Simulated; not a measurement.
# Run report: Ga₃₂P₃₁ (charge +3), nudged elastic band (part 1 of 3)

- system: Ga₃₂P₃₁ (defect cell, 63 atoms in the cell, total charge +3)
- method: DFT, PBEsol, PAW, plane waves

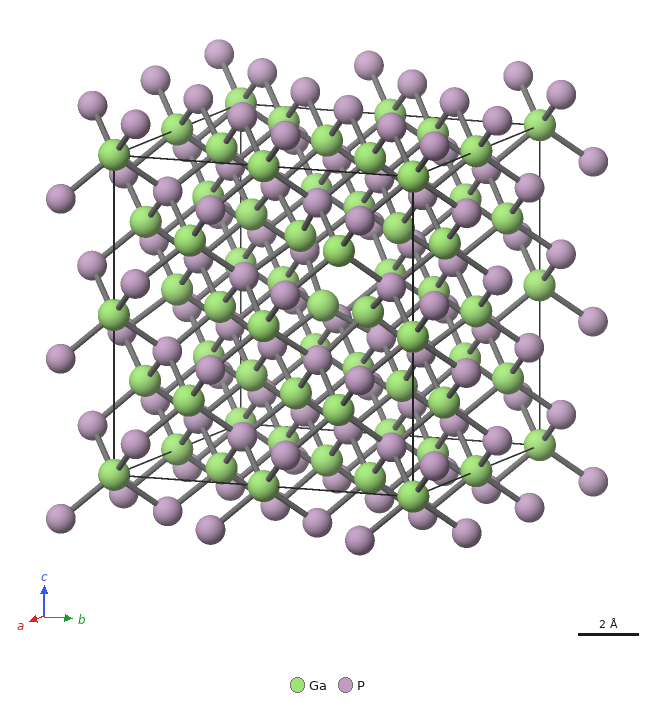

Figure 1. The input geometry (ball-and-stick view of the cell of the calculation, seen slightly off an axis; bonded neighbours outside the cell are drawn too). An atom can appear more than once, as a periodic image.

**Input file**
```yaml
crystal:
  lattice:
    - [10.876976, 0.000000, 0.000000]
    - [0.000000, 10.876976, 0.000000]
    - [0.000000, 0.000000, 10.876976]
  atoms:
    - { symbol: Ga, position: [0.001088, 0.001315, 0.001049] }
    - { symbol: Ga, position: [0.999399, 0.999302, 0.500201] }
    - { symbol: Ga, position: [0.999869, 0.500467, 0.999492] }
    - { symbol: Ga, position: [0.000172, 0.500549, 0.499576] }
    - { symbol: Ga, position: [0.500536, 0.000042, 0.999807] }
    - { symbol: Ga, position: [0.500918, 0.000047, 0.499633] }
    - { symbol: Ga, position: [0.501161, 0.500901, 0.999187] }
    - { symbol: Ga, position: [0.478811, 0.478410, 0.478016] }
    - { symbol: Ga, position: [0.250140, 0.250169, 0.999679] }
    - { symbol: Ga, position: [0.248114, 0.247980, 0.498809] }
    - { symbol: Ga, position: [0.253925, 0.750466, 0.998555] }
    - { symbol: Ga, position: [0.249612, 0.751848, 0.502671] }
    - { symbol: Ga, position: [0.750256, 0.254391, 0.998103] }
    - { symbol: Ga, position: [0.752107, 0.249669, 0.502848] }
    - { symbol: Ga, position: [0.752337, 0.751952, 0.001757] }
    - { symbol: Ga, position: [0.740570, 0.739767, 0.518522] }
    - { symbol: Ga, position: [0.250091, 0.000042, 0.249611] }
    - { symbol: Ga, position: [0.253561, 0.999294, 0.749872] }
    - { symbol: Ga, position: [0.248542, 0.499254, 0.247738] }
    - { symbol: Ga, position: [0.249768, 0.503303, 0.751401] }
    - { symbol: Ga, position: [0.750083, 0.998258, 0.254245] }
    - { symbol: Ga, position: [0.753028, 0.001711, 0.751982] }
    - { symbol: Ga, position: [0.752303, 0.503442, 0.249882] }
    - { symbol: Ga, position: [0.744542, 0.515086, 0.741662] }
    - { symbol: Ga, position: [0.999968, 0.250028, 0.249584] }
    - { symbol: Ga, position: [0.999012, 0.253887, 0.749748] }
    - { symbol: Ga, position: [0.998297, 0.750178, 0.254123] }
    - { symbol: Ga, position: [0.001764, 0.752907, 0.752259] }
    - { symbol: Ga, position: [0.499159, 0.248545, 0.247780] }
    - { symbol: Ga, position: [0.503395, 0.249885, 0.751693] }
    - { symbol: Ga, position: [0.503520, 0.752176, 0.250019] }
    - { symbol: Ga, position: [0.512706, 0.746222, 0.744037] }
    - { symbol: P, position: [0.125580, 0.125560, 0.124852] }
    - { symbol: P, position: [0.123850, 0.124037, 0.625710] }
    - { symbol: P, position: [0.123903, 0.626550, 0.123598] }
    - { symbol: P, position: [0.124080, 0.625309, 0.624432] }
    - { symbol: P, position: [0.626757, 0.124106, 0.123634] }
    - { symbol: P, position: [0.625382, 0.124178, 0.624536] }
    - { symbol: P, position: [0.625278, 0.625199, 0.123966] }
    - { symbol: P, position: [0.375377, 0.375321, 0.122661] }
    - { symbol: P, position: [0.372512, 0.372425, 0.627247] }
    - { symbol: P, position: [0.376241, 0.874768, 0.124993] }
    - { symbol: P, position: [0.380074, 0.871749, 0.624655] }
    - { symbol: P, position: [0.874820, 0.376137, 0.124760] }
    - { symbol: P, position: [0.871448, 0.380508, 0.624813] }
    - { symbol: P, position: [0.875693, 0.875729, 0.126164] }
    - { symbol: P, position: [0.873474, 0.873261, 0.625708] }
    - { symbol: P, position: [0.375185, 0.123977, 0.374112] }
    - { symbol: P, position: [0.376121, 0.125509, 0.874269] }
    - { symbol: P, position: [0.372680, 0.628107, 0.371869] }
    - { symbol: P, position: [0.380761, 0.625802, 0.869991] }
    - { symbol: P, position: [0.874876, 0.125256, 0.375274] }
    - { symbol: P, position: [0.875972, 0.126970, 0.875228] }
    - { symbol: P, position: [0.869996, 0.626294, 0.381131] }
    - { symbol: P, position: [0.874282, 0.627047, 0.873346] }
    - { symbol: P, position: [0.124176, 0.374966, 0.373988] }
    - { symbol: P, position: [0.125576, 0.376057, 0.874110] }
    - { symbol: P, position: [0.125337, 0.874837, 0.375202] }
    - { symbol: P, position: [0.126803, 0.876131, 0.875365] }
    - { symbol: P, position: [0.628458, 0.372420, 0.371748] }
    - { symbol: P, position: [0.626200, 0.381522, 0.869190] }
    - { symbol: P, position: [0.626654, 0.869479, 0.381481] }
    - { symbol: P, position: [0.627478, 0.874599, 0.873894] }
  symmetry: { detect: false }
kpoints:
  mp_grid: { grid: [1, 1, 1], shift: [0.25, 0.25, 0.25] }
hamiltonian:
  xc: pbesol
total_charge: 3
scf:
  occupations: { method: fermi_dirac, width: 0.01 }
neb:
  images: 5
  f_tol: 0.06
  max_iterations: 90
  relax_end_points: true
  final_atoms:
    - { symbol: Ga, position: [0.001088, 0.001315, 0.001049] }
    - { symbol: Ga, position: [0.999399, 0.999302, 0.500201] }
    - { symbol: Ga, position: [0.999869, 0.500467, 0.999492] }
    - { symbol: Ga, position: [0.000172, 0.500549, 0.499576] }
    - { symbol: Ga, position: [0.500536, 0.000042, 0.999807] }
    - { symbol: Ga, position: [0.500918, 0.000047, 0.499633] }
    - { symbol: Ga, position: [0.501161, 0.500901, 0.999187] }
    - { symbol: Ga, position: [0.478811, 0.478410, 0.478016] }
    - { symbol: Ga, position: [0.250140, 0.250169, 0.999679] }
    - { symbol: Ga, position: [0.248114, 0.247980, 0.498809] }
    - { symbol: Ga, position: [0.253925, 0.750466, 0.998555] }
    - { symbol: Ga, position: [0.249612, 0.751848, 0.502671] }
    - { symbol: Ga, position: [0.750256, 0.254391, 0.998103] }
    - { symbol: Ga, position: [0.752107, 0.249669, 0.502848] }
    - { symbol: Ga, position: [0.752337, 0.751952, 0.001757] }
    - { symbol: Ga, position: [0.740570, 0.739767, 0.518522] }
    - { symbol: Ga, position: [0.250091, 0.000042, 0.249611] }
    - { symbol: Ga, position: [0.253561, 0.999294, 0.749872] }
    - { symbol: Ga, position: [0.248542, 0.499254, 0.247738] }
    - { symbol: Ga, position: [0.249768, 0.503303, 0.751401] }
    - { symbol: Ga, position: [0.750083, 0.998258, 0.254245] }
    - { symbol: Ga, position: [0.753028, 0.001711, 0.751982] }
    - { symbol: Ga, position: [0.752303, 0.503442, 0.249882] }
    - { symbol: Ga, position: [0.744542, 0.515086, 0.741662] }
    - { symbol: Ga, position: [0.999968, 0.250028, 0.249584] }
    - { symbol: Ga, position: [0.999012, 0.253887, 0.749748] }
    - { symbol: Ga, position: [0.998297, 0.750178, 0.254123] }
    - { symbol: Ga, position: [0.001764, 0.752907, 0.752259] }
    - { symbol: Ga, position: [0.499159, 0.248545, 0.247780] }
    - { symbol: Ga, position: [0.503395, 0.249885, 0.751693] }
    - { symbol: Ga, position: [0.503520, 0.752176, 0.250019] }
    - { symbol: Ga, position: [0.512706, 0.746222, 0.744037] }
    - { symbol: P, position: [0.125580, 0.125560, 0.124852] }
    - { symbol: P, position: [0.123850, 0.124037, 0.625710] }
    - { symbol: P, position: [0.123903, 0.626550, 0.123598] }
    - { symbol: P, position: [0.124080, 0.625309, 0.624432] }
    - { symbol: P, position: [0.626757, 0.124106, 0.123634] }
    - { symbol: P, position: [0.625382, 0.124178, 0.624536] }
    - { symbol: P, position: [0.625278, 0.625199, 0.123966] }
    - { symbol: P, position: [0.375377, 0.375321, 0.122661] }
    - { symbol: P, position: [0.372512, 0.372425, 0.627247] }
    - { symbol: P, position: [0.376241, 0.874768, 0.124993] }
    - { symbol: P, position: [0.380074, 0.871749, 0.624655] }
    - { symbol: P, position: [0.874820, 0.376137, 0.124760] }
    - { symbol: P, position: [0.871448, 0.380508, 0.624813] }
    - { symbol: P, position: [0.875693, 0.875729, 0.126164] }
    - { symbol: P, position: [0.873474, 0.873261, 0.625708] }
    - { symbol: P, position: [0.375185, 0.123977, 0.374112] }
    - { symbol: P, position: [0.376121, 0.125509, 0.874269] }
    - { symbol: P, position: [0.372680, 0.628107, 0.371869] }
    - { symbol: P, position: [0.380761, 0.625802, 0.869991] }
    - { symbol: P, position: [0.874876, 0.125256, 0.375274] }
    - { symbol: P, position: [0.875972, 0.126970, 0.875228] }
    - { symbol: P, position: [0.869996, 0.626294, 0.381131] }
    - { symbol: P, position: [0.874282, 0.627047, 0.873346] }
    - { symbol: P, position: [0.124176, 0.374966, 0.373988] }
    - { symbol: P, position: [0.125576, 0.376057, 0.874110] }
    - { symbol: P, position: [0.125337, 0.874837, 0.375202] }
    - { symbol: P, position: [0.126803, 0.876131, 0.875365] }
    - { symbol: P, position: [0.628458, 0.372420, 0.371748] }
    - { symbol: P, position: [0.625000, 0.625000, 0.625000] }
    - { symbol: P, position: [0.626654, 0.869479, 0.381481] }
    - { symbol: P, position: [0.627478, 0.874599, 0.873894] }
```

Run as:
```bash
dft run in.yaml --threads 4 --pin off --max-ram 61750MiB --runs-dir r --events-out ev --progress --plain --backend cuda --devices 0, --max-vram 37GiB
```

**Output**
```
Pseudopotentials: kind: paw
Functional definition: PBEsol
  exchange = pbesol_x
  correlation = pbesol_c
parallel-image band execution: 3 concurrent image workers
NEB image 0
Crystal: 63 atoms, lattice volume = 1286.840 Å³
Basis set: ecut = 420 eV, 25269 PW (Γ), exchange–correlation on 150×150×150 points (8 copies of the dense FFT grid, shifted against one another)
Bands: 347, of which v1, the nominal top of the filled ones, is band 284 counted from 1 (283 counted from 0)
Symmetry: 1 space group operations
k-points: 1
Non-local potential: Ga, projectors of the file, l = 0: 2, l = 1: 2, l = 2: 3, l = 3: 1
Non-local potential: P, projectors of the file, l = 0: 2, l = 1: 2, l = 2: 2
PAW form: soft (Blöchl's): semilocal exchange-correlation on the pseudo side does not see the compensation charge
PAW frozen core: Ga, regenerated for the run's functional, and the local potential with it (the file was generated under x = pbe(κ = 0.804, μ = 0.2195149727645171), c = pbe(β = 0.06672455060314922))
PAW frozen core: P, regenerated for the run's functional, and the local potential with it (the file was generated under x = pbe(κ = 0.804, μ = 0.2195149727645171), c = pbe(β = 0.06672455060314922))
PAW one-centre angular grid: Ga, 590 points (default); XC on 64 Gauss nodes
PAW one-centre angular grid: P, 110 points (default); XC on 64 Gauss nodes
Initial density: superposition of atomic densities (neutral atoms scaled as one to the charged cell's electrons: chi_scale 0, normalization atom), corrected by the library's trained network
Initial wavefunctions: pseudopotential atomic-orbital guess
Functional: x = pbesol(κ = 0.804, μ = 0.12345679012345678), c = pbesol(β = 0.046)
SCF iter   1: F=—  HF=-142768.754765 eV  |F-HF|=—  |Δ(HF+E_count)|=         —  Δρ=1.80e-2  dr2=4.14e0  ethr=1.77e-3  ⟨swp⟩=8.0  Hψ=1434  notcnv=0
preconditioner: auto → LDOS  [metal: Δε(μ)=0.020 eV  Ē_g=14.320 eV  σ=0.010 eV  W_gap=0.46  n_scr=256 (ndim 8)  ℏωp=24.7 eV  f_vac=0.011  D(μ)=79.29/eV (n_scr^D=798)  β→1.0]
SCF iter   2: F=—  HF=-142767.857297 eV  |F-HF|=—  |Δ(HF+E_count)|=   8.97e-1  Δρ=1.33e-2  dr2=1.30e0  ethr=7.28e-4  ⟨swp⟩=3.0  Hψ=697  notcnv=0  defer=55
preconditioner: auto → Kerker (q_TF=auto, 2.381 Å⁻¹)  [metal: Δε(μ)=0.001 eV  Ē_g=13.551 eV  σ=0.010 eV  W_gap=0.04  n_scr=256 (ndim 8)  ℏωp=24.7 eV  f_vac=0.005  D(μ)=99.86/eV (n_scr^D=1188)  β→0.5]
SCF iter   3: F=—  HF=-142767.216134 eV  |F-HF|=—  |Δ(HF+E_count)|=   6.41e-1  Δρ=3.38e-3  dr2=2.56e-1  ethr=2.29e-4  ⟨swp⟩=3.0  Hψ=590  notcnv=0  defer=55
SCF iter   4: F=—  HF=-142767.166857 eV  |F-HF|=—  |Δ(HF+E_count)|=   4.93e-2  Δρ=1.40e-3  dr2=4.42e-2  ethr=4.50e-5  ⟨swp⟩=3.0  Hψ=589  notcnv=0  defer=55
SCF iter   5: F=—  HF=-142767.161229 eV  |F-HF|=—  |Δ(HF+E_count)|=   5.63e-3  Δρ=4.91e-4  dr2=1.21e-2  ethr=7.77e-6  ⟨swp⟩=3.0  Hψ=590  notcnv=0  defer=55
SCF iter   6: F=—  HF=-142767.159566 eV  |F-HF|=—  |Δ(HF+E_count)|=   1.66e-3  Δρ=2.37e-4  dr2=7.61e-3  ethr=2.14e-6  ⟨swp⟩=2.0  Hψ=571  notcnv=0  defer=55
SCF iter   7: F=—  HF=-142767.159220 eV  |F-HF|=—  |Δ(HF+E_count)|=   3.46e-4  Δρ=1.19e-4  dr2=8.30e-4  ethr=1.34e-6  ⟨swp⟩=2.0  Hψ=371  notcnv=0  defer=55
SCF iter   8: F=—  HF=-142767.155939 eV  |F-HF|=—  |Δ(HF+E_count)|=   3.28e-3  Δρ=4.84e-5  dr2=8.47e-5  ethr=1.46e-7  ⟨swp⟩=2.0  Hψ=386  notcnv=0  defer=55
SCF iter   9: F=—  HF=-142767.156637 eV  |F-HF|=—  |Δ(HF+E_count)|=   6.98e-4  Δρ=2.59e-5  dr2=2.53e-5  ethr=1.49e-8  ⟨swp⟩=2.0  Hψ=632  notcnv=0  defer=55
SCF iter  10: F=—  HF=-142767.156635 eV  |F-HF|=—  |Δ(HF+E_count)|=   2.65e-6  Δρ=1.39e-5  dr2=6.17e-6  ethr=4.45e-9  ⟨swp⟩=2.0  Hψ=577  notcnv=0  defer=55
SCF iter  11: F=—  HF=-142767.156634 eV  |F-HF|=—  |Δ(HF+E_count)|=   1.10e-6  Δρ=7.40e-6  dr2=2.11e-6  ethr=1.09e-9  ⟨swp⟩=2.0  Hψ=576  notcnv=0  defer=55
SCF iter  12: F=—  HF=-142767.156634 eV  |F-HF|=—  |Δ(HF+E_count)|=   2.09e-7  Δρ=3.65e-6  dr2=4.99e-7  ethr=3.71e-10  ⟨swp⟩=2.0  Hψ=576  notcnv=0  defer=55
SCF iter  13: F=—  HF=-142767.156634 eV  |F-HF|=—  |Δ(HF+E_count)|=   3.00e-9  Δρ=1.69e-6  dr2=1.09e-7  ethr=8.79e-11  ⟨swp⟩=2.0  Hψ=577  notcnv=0  defer=55
SCF iter  14: F=-142767.156633 eV  HF=-142767.156634 eV  |F-HF|=3.32e-8  |Δ(HF+E_count)|=   2.50e-8  Δρ=1.13e-6  dr2=4.84e-8  ethr=1.76e-11  ⟨swp⟩=4.0  Hψ=1199  notcnv=0
SCF 1 converged in 14 iterations: F = -142767.156633 eV  dr2 = 4.84e-8
  greatest PAW one-centre occupation: 0.995 electrons in one spin orbital (limit 2), on the Ga atom at site 7 (counted from 0), in its partial waves of l = 2
NSCF: frozen V_eff on 1 k-points
NEB image 6
SCF iter   1: F=—  HF=-142767.678430 eV  |F-HF|=—  |Δ(HF+E_count)|=         —  Δρ=1.83e-2  dr2=7.09e0  ethr=1.77e-3  ⟨swp⟩=7.0  Hψ=1432  notcnv=0
preconditioner: auto → LDOS  [insulator: Δε(μ)=0.098 eV  Ē_g=14.328 eV  σ=0.010 eV  W_gap=0.99  n_scr=256 (ndim 8)  ℏωp=24.7 eV  f_vac=0.011  D(μ)=3.07/eV (n_scr^D=6)  ε∞_Penn≈4.0  β→1.0]
SCF iter   2: F=—  HF=-142769.341298 eV  |F-HF|=—  |Δ(HF+E_count)|=    1.66e0  Δρ=1.90e-2  dr2=1.04e1  ethr=1.25e-3  ⟨swp⟩=4.0  Hψ=705  notcnv=0  defer=55
preconditioner: auto → Kerker (q_TF=auto, 2.381 Å⁻¹)  [metal: Δε(μ)=0.007 eV  Ē_g=13.286 eV  σ=0.010 eV  W_gap=0.18  n_scr=256 (ndim 8)  ℏωp=24.7 eV  f_vac=0.006  D(μ)=96.60/eV (n_scr^D=1044)  β→0.5]
SCF iter   3: F=—  HF=-142766.192984 eV  |F-HF|=—  |Δ(HF+E_count)|=    3.15e0  Δρ=3.74e-3  dr2=1.32e0  ethr=1.25e-3  ⟨swp⟩=3.0  Hψ=591  notcnv=0  defer=55
SCF iter   4: F=—  HF=-142765.989543 eV  |F-HF|=—  |Δ(HF+E_count)|=   2.03e-1  Δρ=2.18e-3  dr2=3.72e-1  ethr=2.32e-4  ⟨swp⟩=4.0  Hψ=680  notcnv=0  defer=55
NSCF: frozen V_eff on 1 k-points
NEB end point (image 0): max|allowed force component| = 1.206e-2 eV/Å (the criterion of neb.relax_end_points is 1.200e-2)
NEB end point (image 6): max|allowed force component| = 2.660e0 eV/Å (the criterion of neb.relax_end_points is 1.200e-2)
NEB image 0, for its relaxation
Initial density: handed on by an earlier stage of this run
Initial wavefunctions: those handed on with the density
preconditioner: auto → Kerker (q_TF=auto, 2.381 Å⁻¹)  [metal: Δε(μ)=0.008 eV  Ē_g=13.780 eV  σ=0.010 eV  W_gap=0.20  n_scr=256 (ndim 8)  ℏωp=24.7 eV  f_vac=0.005  D(μ)=95.84/eV (n_scr^D=1044)]
NEB image 0, for its relaxation
preconditioner: auto → Kerker (q_TF=auto, 2.381 Å⁻¹)  [metal: Δε(μ)=0.008 eV  Ē_g=13.780 eV  σ=0.010 eV  W_gap=0.21  n_scr=256 (ndim 8)  ℏωp=24.7 eV  f_vac=0.005  D(μ)=95.70/eV (n_scr^D=1044)]
NEB image 0, for its relaxation
preconditioner: auto → Kerker (q_TF=auto, 2.381 Å⁻¹)  [metal: Δε(μ)=0.009 eV  Ē_g=13.780 eV  σ=0.010 eV  W_gap=0.21  n_scr=256 (ndim 8)  ℏωp=24.7 eV  f_vac=0.005  D(μ)=95.43/eV (n_scr^D=1044)]
NEB image 0, for its relaxation
preconditioner: auto → Kerker (q_TF=auto, 2.381 Å⁻¹)  [metal: Δε(μ)=0.009 eV  Ē_g=13.780 eV  σ=0.010 eV  W_gap=0.22  n_scr=256 (ndim 8)  ℏωp=24.7 eV  f_vac=0.005  D(μ)=95.13/eV (n_scr^D=1044)]
NEB image 0, for its relaxation
preconditioner: auto → Kerker (q_TF=auto, 2.381 Å⁻¹)  [metal: Δε(μ)=0.011 eV  Ē_g=13.780 eV  σ=0.010 eV  W_gap=0.28  n_scr=256 (ndim 8)  ℏωp=24.7 eV  f_vac=0.005  D(μ)=92.30/eV (n_scr^D=1020)]
NEB image 0, for its relaxation
preconditioner: auto → Kerker (q_TF=auto, 2.381 Å⁻¹)  [metal: Δε(μ)=0.014 eV  Ē_g=13.780 eV  σ=0.010 eV  W_gap=0.33  n_scr=256 (ndim 8)  ℏωp=24.7 eV  f_vac=0.005  D(μ)=88.83/eV (n_scr^D=948)]
NEB image 0, for its relaxation
preconditioner: auto → Kerker (q_TF=auto, 2.381 Å⁻¹)  [metal: Δε(μ)=0.018 eV  Ē_g=13.780 eV  σ=0.010 eV  W_gap=0.43  n_scr=256 (ndim 8)  ℏωp=24.7 eV  f_vac=0.005  D(μ)=81.88/eV (n_scr^D=846)]
NEB image 0, for its relaxation
preconditioner: auto → Kerker (q_TF=auto, 2.381 Å⁻¹)  [metal: Δε(μ)=0.018 eV  Ē_g=13.780 eV  σ=0.010 eV  W_gap=0.43  n_scr=256 (ndim 8)  ℏωp=24.7 eV  f_vac=0.005  D(μ)=81.68/eV (n_scr^D=846)]
NEB image 0, for its relaxation
preconditioner: auto → Kerker (q_TF=auto, 2.381 Å⁻¹)  [metal: Δε(μ)=0.021 eV  Ē_g=13.780 eV  σ=0.010 eV  W_gap=0.49  n_scr=256 (ndim 8)  ℏωp=24.7 eV  f_vac=0.005  D(μ)=75.91/eV (n_scr^D=738)]
NEB image 0, for its relaxation
preconditioner: auto → Resta (q_TF=auto, 2.381 Å⁻¹)  ε∞=4.2  [insulator: Δε(μ)=0.094 eV  Ē_g=13.786 eV  σ=0.010 eV  W_gap=0.98  n_scr=256 (ndim 8)  ℏωp=24.7 eV  f_vac=0.006  D(μ)=3.65/eV (n_scr^D=6)  ε∞_Penn≈4.2]
NEB image 0, for its relaxation
preconditioner: auto → Resta (q_TF=auto, 2.381 Å⁻¹)  ε∞=4.2  [insulator: Δε(μ)=0.038 eV  Ē_g=13.781 eV  σ=0.010 eV  W_gap=0.74  n_scr=256 (ndim 8)  ℏωp=24.7 eV  f_vac=0.006  D(μ)=45.07/eV (n_scr^D=340)  ε∞_Penn≈4.2]
NEB image 0, for its relaxation
preconditioner: auto → Resta (q_TF=auto, 2.381 Å⁻¹)  ε∞=4.2  [insulator: Δε(μ)=0.046 eV  Ē_g=13.781 eV  σ=0.010 eV  W_gap=0.82  n_scr=256 (ndim 8)  ℏωp=24.7 eV  f_vac=0.006  D(μ)=32.84/eV (n_scr^D=202)  ε∞_Penn≈4.2]
NEB image 0, for its relaxation
preconditioner: auto → Resta (q_TF=auto, 2.381 Å⁻¹)  ε∞=4.2  [insulator: Δε(μ)=0.090 eV  Ē_g=13.786 eV  σ=0.010 eV  W_gap=0.98  n_scr=256 (ndim 8)  ℏωp=24.7 eV  f_vac=0.007  D(μ)=4.43/eV (n_scr^D=6)  ε∞_Penn≈4.2]
NEB image 0, for its relaxation
preconditioner: auto → Resta (q_TF=auto, 2.381 Å⁻¹)  ε∞=4.2  [insulator: Δε(μ)=0.053 eV  Ē_g=13.787 eV  σ=0.010 eV  W_gap=0.87  n_scr=256 (ndim 8)  ℏωp=24.7 eV  f_vac=0.009  D(μ)=24.94/eV (n_scr^D=146)  ε∞_Penn≈4.2]
NEB image 0, for its relaxation
preconditioner: auto → Resta (q_TF=auto, 2.381 Å⁻¹)  ε∞=4.2  [insulator: Δε(μ)=0.062 eV  Ē_g=13.785 eV  σ=0.010 eV  W_gap=0.92  n_scr=256 (ndim 8)  ℏωp=24.7 eV  f_vac=0.007  D(μ)=16.23/eV (n_scr^D=80)  ε∞_Penn≈4.2]
NEB image 0, for its relaxation
preconditioner: auto → Resta (q_TF=auto, 2.381 Å⁻¹)  ε∞=4.2  [insulator: Δε(μ)=0.104 eV  Ē_g=13.780 eV  σ=0.010 eV  W_gap=0.99  n_scr=256 (ndim 8)  ℏωp=24.7 eV  f_vac=0.007  D(μ)=2.16/eV (n_scr^D=0)  ε∞_Penn≈4.2]
NEB image 0, for its relaxation
preconditioner: auto → Resta (q_TF=auto, 2.381 Å⁻¹)  ε∞=4.2  [insulator: Δε(μ)=0.056 eV  Ē_g=13.780 eV  σ=0.010 eV  W_gap=0.89  n_scr=256 (ndim 8)  ℏωp=24.7 eV  f_vac=0.007  D(μ)=21.67/eV (n_scr^D=122)  ε∞_Penn≈4.2]
NEB image 0, for its relaxation
preconditioner: auto → Resta (q_TF=auto, 2.381 Å⁻¹)  ε∞=4.2  [insulator: Δε(μ)=0.074 eV  Ē_g=13.780 eV  σ=0.010 eV  W_gap=0.95  n_scr=256 (ndim 8)  ℏωp=24.7 eV  f_vac=0.007  D(μ)=9.58/eV (n_scr^D=32)  ε∞_Penn≈4.2]
NEB image 0, for its relaxation
preconditioner: auto → Resta (q_TF=auto, 2.381 Å⁻¹)  ε∞=4.2  [insulator: Δε(μ)=0.064 eV  Ē_g=13.780 eV  σ=0.010 eV  W_gap=0.92  n_scr=256 (ndim 8)  ℏωp=24.7 eV  f_vac=0.007  D(μ)=15.10/eV (n_scr^D=80)  ε∞_Penn≈4.2]
```

Time and hardware: the PBEsol path search behind this (63 atoms in its input) took 2.7 min of wall time on one NVIDIA H100 GPU, with 4 threads of AMD EPYC 7R13. The host was shared, and the program was a development build.
